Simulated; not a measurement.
Geometry relaxation, with input and output: C3H9NbO (part 2 of 2)

The same run, continued: C3H9NbO, SMILES [CH3][Nb]([CH3])([CH3])=[O]; RKS PBE0-D4/def2-TZVP. The geometry: PBE-D4/def2-SVP start.

Geometry of the input (Å):
```
C  -1.7481  1.1590  -0.0198
Nb 0.1944  0.2752  -0.3372
C  1.4527  0.3735  1.4168
C  0.0922  -1.7332  -1.1286
O  0.9931  1.2013  -1.5310
H  -2.5208  0.3558  -0.0649
H  -1.7687  1.5843  1.0117
H  -2.0276  1.9603  -0.7319
H  1.9227  1.3679  1.5647
H  0.8660  0.1133  2.3274
H  2.2721  -0.3740  1.3087
H  -0.6581  -2.3336  -0.5654
H  1.0856  -2.2239  -1.0139
H  -0.1685  -1.7554  -2.2075
```

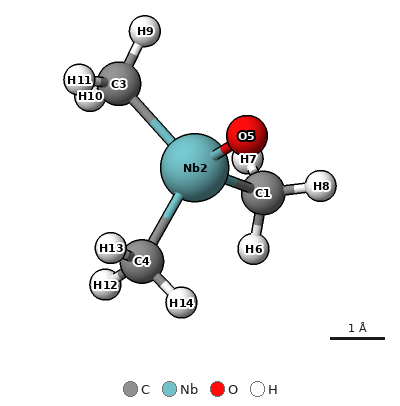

*The geometry at step 19 of the log (ball-and-stick view, seen at a tilt; atoms are numbered from 1 in the order of the input).*

**Trajectory as extended XYZ, continued**
```
14
Properties=species:S:1:pos:R:3:forces:R:3 step=9 energy=-6852.77750
C    -1.7218    1.1652   -0.0462   -0.0017  -0.0040   0.0027
Nb    0.2128    0.2741   -0.3400   -0.0062   0.0070  -0.0102
C     1.4358    0.3665    1.4289   -0.0012   0.0036  -0.0051
C     0.0826   -1.7335   -1.1070   -0.0001  -0.0084  -0.0080
O     1.0204    1.1724   -1.5199   -0.0002  -0.0020   0.0025
H    -2.4865    0.3811   -0.1376    0.0026   0.0043   0.0013
H    -1.7686    1.5513    0.9821   -0.0013  -0.0018  -0.0026
H    -1.9669    1.9763   -0.7327    0.0021  -0.0001  -0.0006
H     1.8154    1.3734    1.6223    0.0002  -0.0013   0.0024
H     0.8673    0.0275    2.3037    0.0012  -0.0017   0.0038
H     2.3004   -0.2970    1.3041    0.0029  -0.0016   0.0037
H    -0.5262   -2.3584   -0.4411    0.0129   0.0054  -0.0121
H     1.0831   -2.1762   -1.1795   -0.0196   0.0021  -0.0005
H    -0.3607   -1.7519   -2.1082    0.0084  -0.0015   0.0225
14
Properties=species:S:1:pos:R:3:forces:R:3 step=10 energy=-6852.77554 accepted=F
C    -1.7147    1.1736   -0.0615   -0.0181  -0.0106   0.0055
Nb    0.2177    0.2729   -0.3392    0.0031  -0.0078  -0.0020
C     1.4294    0.3633    1.4379    0.0088   0.0157  -0.0092
C     0.0809   -1.7381   -1.0967    0.0062  -0.1288  -0.1021
O     1.0410    1.1598   -1.5173   -0.0074  -0.0023   0.0064
H    -2.4817    0.3948   -0.1849    0.0188   0.0247   0.0063
H    -1.7783    1.5364    0.9750   -0.0012  -0.0077  -0.0220
H    -1.9430    2.0008   -0.7348    0.0018  -0.0059   0.0067
H     1.7756    1.3793    1.6510   -0.0052  -0.0249   0.0038
H     0.8684   -0.0100    2.3039    0.0139   0.0034  -0.0066
H     2.3162   -0.2687    1.3018   -0.0148   0.0099   0.0136
H    -0.4475   -2.3842   -0.3761    0.0992   0.0924  -0.1375
H     1.0866   -2.1518   -1.2752   -0.2192   0.0599   0.0344
H    -0.4635   -1.7574   -2.0551    0.1142  -0.0180   0.2029
14
Properties=species:S:1:pos:R:3:forces:R:3 step=11 energy=-6852.77711 accepted=F
C    -1.7216    1.1643   -0.0462   -0.0270   0.0435  -0.0239
Nb    0.2113    0.2769   -0.3439    0.0368  -0.1060   0.1234
C     1.4340    0.3666    1.4273   -0.0102  -0.0142   0.0141
C     0.0841   -1.7334   -1.1049   -0.0027   0.0033   0.0154
O     1.0258    1.1708   -1.5200    0.0246   0.0634  -0.0793
H    -2.4892    0.3842   -0.1417   -0.0013  -0.0077  -0.0048
H    -1.7713    1.5492    0.9821    0.0068   0.0004   0.0002
H    -1.9602    1.9777   -0.7329   -0.0124  -0.0019   0.0099
H     1.8111    1.3733    1.6260   -0.0007   0.0036  -0.0039
H     0.8659    0.0234    2.3015    0.0015   0.0059  -0.0138
H     2.3011   -0.2948    1.3051   -0.0094   0.0076  -0.0102
H    -0.5133   -2.3616   -0.4328   -0.0051   0.0048   0.0027
H     1.0827   -2.1753   -1.1923    0.0094   0.0055  -0.0059
H    -0.3733   -1.7506   -2.0984   -0.0103  -0.0083  -0.0237
14
Properties=species:S:1:pos:R:3:forces:R:3 step=12 energy=-6852.77757
C    -1.7214    1.1655   -0.0471   -0.0020   0.0021  -0.0012
Nb    0.2130    0.2743   -0.3404   -0.0044  -0.0046   0.0050
C     1.4354    0.3665    1.4293   -0.0002   0.0002  -0.0019
C     0.0829   -1.7338   -1.1063    0.0011   0.0029   0.0016
O     1.0205    1.1723   -1.5203    0.0054   0.0032  -0.0046
H    -2.4867    0.3824   -0.1405   -0.0004  -0.0002   0.0000
H    -1.7692    1.5502    0.9815   -0.0002  -0.0004   0.0007
H    -1.9646    1.9777   -0.7330    0.0012  -0.0009   0.0006
H     1.8133    1.3737    1.6247    0.0001  -0.0002   0.0012
H     0.8675    0.0254    2.3038    0.0005  -0.0001  -0.0005
H     2.3015   -0.2954    1.3050   -0.0002   0.0008   0.0009
H    -0.5204   -2.3602   -0.4376    0.0010  -0.0011   0.0007
H     1.0824   -2.1758   -1.1862   -0.0003  -0.0008  -0.0018
H    -0.3670   -1.7521   -2.1039   -0.0016  -0.0009  -0.0006
14
Properties=species:S:1:pos:R:3:forces:R:3 step=13 energy=-6852.77767
C    -1.7199    1.1666   -0.0501   -0.0023   0.0037  -0.0021
Nb    0.2140    0.2737   -0.3401    0.0026  -0.0067   0.0089
C     1.4345    0.3668    1.4311   -0.0008  -0.0021  -0.0003
C     0.0822   -1.7349   -1.1047    0.0009   0.0033   0.0021
O     1.0248    1.1694   -1.5195    0.0026   0.0041  -0.0057
H    -2.4863    0.3856   -0.1507   -0.0002  -0.0010  -0.0007
H    -1.7714    1.5462    0.9802    0.0004   0.0002   0.0008
H    -1.9587    1.9827   -0.7330   -0.0002  -0.0002   0.0007
H     1.8048    1.3759    1.6316   -0.0011  -0.0003  -0.0007
H     0.8684    0.0177    2.3037    0.0000   0.0003  -0.0006
H     2.3057   -0.2880    1.3050   -0.0010   0.0011  -0.0005
H    -0.5051   -2.3652   -0.4257   -0.0013  -0.0019   0.0027
H     1.0815   -2.1724   -1.2057    0.0032  -0.0003  -0.0019
H    -0.3876   -1.7534   -2.0932   -0.0027  -0.0002  -0.0025
14
Properties=species:S:1:pos:R:3:forces:R:3 step=14 energy=-6852.77410 accepted=F
C    -1.7103    1.1757   -0.0699   -0.0258   0.0070   0.0027
Nb    0.2209    0.2703   -0.3379    0.0103  -0.0175   0.0022
C     1.4279    0.3655    1.4428    0.0314   0.0006   0.0331
C     0.0792   -1.7410   -1.0934    0.0074  -0.1981  -0.1381
O     1.0476    1.1531   -1.5163   -0.0020   0.0035   0.0023
H    -2.4821    0.4053   -0.2137    0.0221   0.0226   0.0031
H    -1.7838    1.5232    0.9712    0.0008  -0.0050  -0.0259
H    -1.9237    2.0148   -0.7340    0.0008  -0.0195   0.0190
H     1.7517    1.3865    1.6718   -0.0160  -0.0483  -0.0108
H     0.8735   -0.0310    2.3042    0.0229   0.0182  -0.0351
H     2.3303   -0.2454    1.3050   -0.0436   0.0302   0.0068
H    -0.4062   -2.3970   -0.3492    0.1090   0.1282  -0.1787
H     1.0784   -2.1478   -1.3277   -0.2785   0.0934   0.0615
H    -0.5163   -1.7616   -2.0241    0.1611  -0.0155   0.2579
14
Properties=species:S:1:pos:R:3:forces:R:3 step=15 energy=-6852.77771
C    -1.7195    1.1686   -0.0524    0.0116  -0.0162   0.0068
Nb    0.2146    0.2732   -0.3394   -0.0098   0.0099  -0.0067
C     1.4337    0.3655    1.4325    0.0021   0.0092   0.0005
C     0.0828   -1.7353   -1.1035   -0.0038  -0.0046  -0.0062
O     1.0256    1.1686   -1.5192    0.0036  -0.0041   0.0042
H    -2.4852    0.3870   -0.1554   -0.0022   0.0024   0.0001
H    -1.7719    1.5456    0.9789   -0.0024   0.0011  -0.0003
H    -1.9573    1.9857   -0.7339   -0.0002   0.0050  -0.0045
H     1.8010    1.3757    1.6336   -0.0006  -0.0026   0.0004
H     0.8682    0.0147    2.3046   -0.0006  -0.0020   0.0002
H     2.3069   -0.2863    1.3059    0.0006  -0.0016   0.0004
H    -0.4946   -2.3687   -0.4187    0.0027   0.0005   0.0012
H     1.0822   -2.1696   -1.2180   -0.0009   0.0018   0.0008
H    -0.3993   -1.7540   -2.0863   -0.0001   0.0011   0.0032
14
Properties=species:S:1:pos:R:3:forces:R:3 step=16 energy=-6852.77782
C    -1.7175    1.1702   -0.0564    0.0163  -0.0208   0.0080
Nb    0.2164    0.2721   -0.3385   -0.0132   0.0173  -0.0135
C     1.4322    0.3655    1.4353    0.0025   0.0106   0.0021
C     0.0820   -1.7363   -1.1018   -0.0046  -0.0152  -0.0131
O     1.0312    1.1649   -1.5178    0.0001  -0.0066   0.0082
H    -2.4838    0.3903   -0.1673   -0.0012   0.0045  -0.0001
H    -1.7739    1.5413    0.9768   -0.0031   0.0019  -0.0019
H    -1.9506    1.9913   -0.7346   -0.0011   0.0053  -0.0040
H     1.7909    1.3779    1.6411   -0.0006  -0.0025  -0.0005
H     0.8685    0.0068    2.3053   -0.0010  -0.0033   0.0012
H     2.3110   -0.2783    1.3071    0.0019  -0.0032   0.0008
H    -0.4735   -2.3754   -0.4037    0.0079   0.0053  -0.0045
H     1.0807   -2.1638   -1.2449   -0.0096   0.0045   0.0029
H    -0.4267   -1.7558   -2.0718    0.0056   0.0024   0.0145
14
Properties=species:S:1:pos:R:3:forces:R:3 step=17 energy=-6852.77765 accepted=F
C    -1.7131    1.1734   -0.0648    0.0060  -0.0111   0.0041
Nb    0.2194    0.2703   -0.3374   -0.0028   0.0107  -0.0117
C     1.4290    0.3654    1.4407    0.0075   0.0055   0.0110
C     0.0808   -1.7389   -1.0979   -0.0007  -0.0710  -0.0492
O     1.0423    1.1578   -1.5150   -0.0038  -0.0037   0.0066
H    -2.4822    0.3985   -0.1928    0.0039   0.0081  -0.0002
H    -1.7788    1.5327    0.9722   -0.0018   0.0013  -0.0071
H    -1.9352    2.0035   -0.7363   -0.0012  -0.0024   0.0036
H     1.7693    1.3821    1.6580   -0.0039  -0.0105  -0.0039
H     0.8693   -0.0118    2.3058    0.0036   0.0005  -0.0053
H     2.3198   -0.2613    1.3088   -0.0071   0.0035   0.0013
H    -0.4267   -2.3896   -0.3714    0.0379   0.0404  -0.0539
H     1.0775   -2.1515   -1.3017   -0.0865   0.0304   0.0181
H    -0.4845   -1.7599   -2.0394    0.0489  -0.0018   0.0864
14
Properties=species:S:1:pos:R:3:forces:R:3 step=18 energy=-6852.77793
C    -1.7153    1.1707   -0.0593    0.0024  -0.0019  -0.0002
Nb    0.2176    0.2716   -0.3387   -0.0008   0.0031   0.0001
C     1.4309    0.3660    1.4371    0.0012  -0.0007   0.0036
C     0.0811   -1.7375   -1.1004    0.0001  -0.0129  -0.0079
O     1.0364    1.1620   -1.5168   -0.0015  -0.0004   0.0005
H    -2.4837    0.3939   -0.1775    0.0009   0.0017  -0.0009
H    -1.7760    1.5373    0.9752   -0.0002   0.0009  -0.0018
H    -1.9433    1.9959   -0.7348   -0.0011  -0.0005   0.0014
H     1.7816    1.3800    1.6487   -0.0010  -0.0011  -0.0016
H     0.8690   -0.0016    2.3047    0.0003  -0.0002  -0.0014
H     2.3149   -0.2704    1.3072   -0.0010   0.0004  -0.0001
H    -0.4555   -2.3804   -0.3912    0.0065   0.0063  -0.0071
H     1.0786   -2.1591   -1.2663   -0.0113   0.0048   0.0015
H    -0.4492   -1.7578   -2.0590    0.0055   0.0006   0.0138
14
Properties=species:S:1:pos:R:3:forces:R:3 step=19 energy=-6852.77794
C    -1.7123    1.1732   -0.0657   -0.0110   0.0110  -0.0025
Nb    0.2195    0.2708   -0.3378    0.0031  -0.0083  -0.0009
C     1.4287    0.3649    1.4409    0.0036  -0.0051   0.0063
C     0.0807   -1.7391   -1.0975    0.0055  -0.0336  -0.0187
O     1.0422    1.1583   -1.5154    0.0022   0.0023  -0.0010
H    -2.4826    0.4001   -0.1946    0.0034   0.0009   0.0001
H    -1.7793    1.5331    0.9709    0.0009  -0.0007  -0.0021
H    -1.9334    2.0040   -0.7370    0.0019  -0.0072   0.0056
H     1.7671    1.3816    1.6604   -0.0014  -0.0046  -0.0008
H     0.8695   -0.0157    2.3050    0.0032   0.0042  -0.0061
H     2.3204   -0.2602    1.3080   -0.0066   0.0058   0.0002
H    -0.4207   -2.3898   -0.3684    0.0190   0.0224  -0.0318
H     1.0762   -2.1491   -1.3055   -0.0483   0.0162   0.0076
H    -0.4889   -1.7613   -2.0347    0.0245  -0.0032   0.0442
14
Properties=species:S:1:pos:R:3:forces:R:3 step=20 energy=-6852.77804
C    -1.7124    1.1738   -0.0647   -0.0025  -0.0003  -0.0022
Nb    0.2193    0.2707   -0.3385    0.0020   0.0050   0.0051
C     1.4276    0.3646    1.4407    0.0017  -0.0017   0.0031
C     0.0817   -1.7391   -1.0984    0.0053  -0.0222  -0.0117
O     1.0427    1.1594   -1.5148   -0.0008  -0.0016  -0.0007
H    -2.4820    0.3993   -0.1903    0.0005   0.0014   0.0004
H    -1.7776    1.5360    0.9712    0.0011  -0.0008  -0.0022
H    -1.9356    2.0025   -0.7376    0.0008  -0.0022   0.0016
H     1.7695    1.3806    1.6578   -0.0011  -0.0028  -0.0010
H     0.8666   -0.0118    2.3052    0.0017   0.0013  -0.0031
H     2.3172   -0.2638    1.3096   -0.0030   0.0020   0.0004
H    -0.4195   -2.3901   -0.3705    0.0090   0.0123  -0.0144
H     1.0766   -2.1489   -1.3058   -0.0252   0.0100   0.0038
H    -0.4869   -1.7624   -2.0352    0.0106  -0.0004   0.0207
14
Properties=species:S:1:pos:R:3:forces:R:3 step=21 energy=-6852.77809
C    -1.7123    1.1732   -0.0661    0.0001   0.0001  -0.0003
Nb    0.2200    0.2708   -0.3380    0.0004   0.0002  -0.0003
C     1.4272    0.3644    1.4420   -0.0003   0.0001   0.0004
C     0.0823   -1.7387   -1.0985   -0.0001   0.0003   0.0002
O     1.0439    1.1595   -1.5138   -0.0002  -0.0005   0.0004
H    -2.4819    0.3986   -0.1899    0.0001   0.0000   0.0000
H    -1.7769    1.5374    0.9691    0.0001   0.0001  -0.0002
H    -1.9355    2.0008   -0.7402   -0.0001  -0.0002  -0.0002
H     1.7702    1.3799    1.6589    0.0001  -0.0003   0.0000
H     0.8655   -0.0111    2.3063   -0.0001   0.0001  -0.0001
H     2.3159   -0.2652    1.3114    0.0001  -0.0002   0.0001
H    -0.4125   -2.3906   -0.3679    0.0009  -0.0004   0.0001
H     1.0751   -2.1468   -1.3144   -0.0001   0.0003  -0.0007
H    -0.4938   -1.7615   -2.0300   -0.0008   0.0004   0.0005
14
Properties=species:S:1:pos:R:3:forces:R:3 step=22 energy=-6852.77815
C    -1.7107    1.1740   -0.0688    0.0005  -0.0011  -0.0014
Nb    0.2213    0.2700   -0.3379    0.0026   0.0060   0.0069
C     1.4248    0.3641    1.4446   -0.0016  -0.0009  -0.0022
C     0.0831   -1.7394   -1.0985   -0.0010   0.0039   0.0000
O     1.0482    1.1587   -1.5117   -0.0013  -0.0016  -0.0017
H    -2.4807    0.3997   -0.1922   -0.0016  -0.0008   0.0001
H    -1.7758    1.5395    0.9659    0.0010  -0.0003  -0.0003
H    -1.9328    2.0008   -0.7441   -0.0005   0.0009  -0.0012
H     1.7667    1.3797    1.6628   -0.0001   0.0009  -0.0007
H     0.8619   -0.0123    2.3076   -0.0010  -0.0008   0.0016
H     2.3142   -0.2647    1.3150    0.0020  -0.0018   0.0004
H    -0.3913   -2.3960   -0.3587    0.0008  -0.0014   0.0003
H     1.0728   -2.1408   -1.3387    0.0008  -0.0016  -0.0014
H    -0.5147   -1.7626   -2.0164   -0.0007  -0.0013  -0.0004
14
Properties=species:S:1:pos:R:3:forces:R:3 step=23 energy=-6852.76246 accepted=F
C    -1.7016    1.1795   -0.0926    0.0051  -0.0024   0.0048
Nb    0.2310    0.2682   -0.3342    0.0105  -0.0104  -0.0085
C     1.4094    0.3575    1.4657   -0.0061   0.0051  -0.0088
C     0.0909   -1.7403   -1.0970   -0.0122  -0.3560  -0.2753
O     1.0779    1.1542   -1.4960   -0.0071   0.0006   0.0069
H    -2.4727    0.4052   -0.2066   -0.0056   0.0005   0.0017
H    -1.7697    1.5618    0.9361    0.0010  -0.0013  -0.0049
H    -1.9186    1.9963   -0.7816    0.0003   0.0013  -0.0023
H     1.7490    1.3722    1.6908    0.0007   0.0044   0.0008
H     0.8358   -0.0210    2.3205   -0.0021  -0.0032   0.0057
H     2.3001   -0.2709    1.3446    0.0038  -0.0061   0.0010
H    -0.2246   -2.4339   -0.2866    0.1400   0.2618  -0.3877
H     1.0556   -2.0893   -1.5262   -0.5421   0.1404   0.2300
H    -0.6754   -1.7686   -1.9082    0.4138  -0.0348   0.4366
14
Properties=species:S:1:pos:R:3:forces:R:3 step=24 energy=-6852.77817
C    -1.7111    1.1738   -0.0706    0.0027   0.0019   0.0046
Nb    0.2218    0.2706   -0.3371   -0.0054  -0.0034  -0.0063
C     1.4247    0.3627    1.4458    0.0017   0.0036   0.0038
C     0.0837   -1.7383   -1.0986    0.0015  -0.0030   0.0006
O     1.0486    1.1590   -1.5112    0.0020   0.0010   0.0013
H    -2.4815    0.3994   -0.1909    0.0008  -0.0009  -0.0004
H    -1.7746    1.5418    0.9633   -0.0012   0.0002  -0.0007
H    -1.9341    1.9992   -0.7474    0.0008  -0.0011  -0.0009
H     1.7675    1.3783    1.6628    0.0009  -0.0006   0.0013
H     0.8609   -0.0118    2.3092   -0.0008   0.0002  -0.0011
H     2.3136   -0.2672    1.3179   -0.0015   0.0001  -0.0016
H    -0.3840   -2.3967   -0.3559    0.0005  -0.0001  -0.0001
H     1.0722   -2.1378   -1.3465   -0.0006   0.0012  -0.0004
H    -0.5209   -1.7622   -2.0120   -0.0013   0.0008   0.0001
14
Properties=species:S:1:pos:R:3:forces:R:3 step=25 energy=-6852.77821
C    -1.7106    1.1737   -0.0721    0.0026   0.0021   0.0054
Nb    0.2226    0.2706   -0.3368   -0.0041  -0.0029  -0.0051
C     1.4232    0.3621    1.4476    0.0016   0.0049   0.0045
C     0.0847   -1.7379   -1.0993    0.0011  -0.0036   0.0009
O     1.0509    1.1595   -1.5094    0.0011   0.0012   0.0008
H    -2.4809    0.3986   -0.1874    0.0012  -0.0003  -0.0006
H    -1.7725    1.5465    0.9603   -0.0011   0.0000  -0.0020
H    -1.9347    1.9960   -0.7522    0.0003  -0.0012  -0.0007
H     1.7687    1.3770    1.6638    0.0003  -0.0020   0.0007
H     0.8574   -0.0098    2.3108   -0.0003   0.0000  -0.0016
H     2.3105   -0.2704    1.3214   -0.0018  -0.0002  -0.0014
H    -0.3715   -2.3992   -0.3522   -0.0003  -0.0006   0.0014
H     1.0710   -2.1338   -1.3607    0.0016   0.0010  -0.0008
H    -0.5317   -1.7622   -2.0049   -0.0023   0.0015  -0.0014
14
Properties=species:S:1:pos:R:3:forces:R:3 step=26 energy=-6852.77483 accepted=F
C    -1.7053    1.1739   -0.0861   -0.0259   0.0121   0.0203
Nb    0.2297    0.2701   -0.3342    0.0037   0.0015  -0.0058
C     1.4080    0.3564    1.4656    0.0125   0.0068   0.0117
C     0.0957   -1.7347   -1.1063   -0.0010  -0.1963  -0.1403
O     1.0700    1.1657   -1.4934   -0.0023  -0.0015   0.0053
H    -2.4747    0.3907   -0.1530    0.0227   0.0325   0.0009
H    -1.7520    1.5948    0.9302   -0.0006  -0.0164  -0.0468
H    -1.9417    1.9648   -0.8004    0.0035  -0.0293   0.0258
H     1.7810    1.3634    1.6744   -0.0069  -0.0195  -0.0028
H     0.8220    0.0102    2.3266    0.0113   0.0037  -0.0150
H     2.2783   -0.3038    1.3556   -0.0174   0.0088   0.0041
H    -0.2474   -2.4249   -0.3152    0.0740   0.1301  -0.1830
H     1.0606   -2.0935   -1.5010   -0.2669   0.0799   0.1052
H    -0.6371   -1.7622   -1.9342    0.1935  -0.0125   0.2204
14
Properties=species:S:1:pos:R:3:forces:R:3 step=27 energy=-6852.77819 accepted=F
C    -1.7095    1.1740   -0.0713   -0.0157  -0.0019  -0.0191
Nb    0.2224    0.2705   -0.3372    0.0223   0.0001   0.0209
C     1.4223    0.3636    1.4487   -0.0158  -0.0156  -0.0204
C     0.0854   -1.7390   -1.0993   -0.0031   0.0152  -0.0055
O     1.0524    1.1604   -1.5079   -0.0050  -0.0021  -0.0045
H    -2.4790    0.3978   -0.1865    0.0036   0.0026   0.0029
H    -1.7737    1.5494    0.9596    0.0020   0.0025   0.0064
H    -1.9339    1.9939   -0.7546    0.0009  -0.0004   0.0042
H     1.7718    1.3765    1.6654    0.0026   0.0079   0.0023
H     0.8540   -0.0076    2.3104    0.0015   0.0012   0.0055
H     2.3063   -0.2733    1.3210    0.0031  -0.0002   0.0033
H    -0.3646   -2.4021   -0.3502    0.0004  -0.0031   0.0028
H     1.0708   -2.1313   -1.3686    0.0022  -0.0036  -0.0008
H    -0.5376   -1.7622   -2.0007    0.0007  -0.0026   0.0021
14
Properties=species:S:1:pos:R:3:forces:R:3 step=28 energy=-6852.77823
C    -1.7101    1.1739   -0.0719   -0.0012   0.0003  -0.0005
Nb    0.2227    0.2705   -0.3368    0.0002  -0.0001   0.0007
C     1.4227    0.3626    1.4482   -0.0016   0.0000  -0.0021
C     0.0851   -1.7382   -1.0994   -0.0002   0.0010  -0.0002
O     1.0512    1.1598   -1.5090    0.0005   0.0000   0.0002
H    -2.4800    0.3982   -0.1866    0.0004  -0.0003   0.0004
H    -1.7727    1.5482    0.9598    0.0000   0.0004   0.0000
H    -1.9346    1.9949   -0.7536    0.0005  -0.0003   0.0000
H     1.7699    1.3767    1.6646    0.0007   0.0001   0.0007
H     0.8560   -0.0089    2.3109   -0.0001   0.0003   0.0003
H     2.3087   -0.2717    1.3216    0.0003  -0.0004   0.0003
H    -0.3680   -2.4004   -0.3512    0.0005  -0.0009   0.0009
H     1.0709   -2.1326   -1.3647    0.0010  -0.0002  -0.0007
H    -0.5346   -1.7622   -2.0030   -0.0010   0.0002  -0.0001
```

**Results in brief**

```csv
quantity,value
outcome,converged
total energy,−6852.7783 eV
mean-field energy,−6852.5437 eV
dispersion energy,−0.2346 eV
SCF solution under orbital rotations,stable
largest force (length of the vector) at the end,0.003 eV/Å
dipole moment,2.84 D
hardware,"4 threads of Arm Neoverse V1, 23 GiB of memory available, shared host"
wall time,2 min (CPU time 7.7 min)
peak memory,0.63 GiB
```
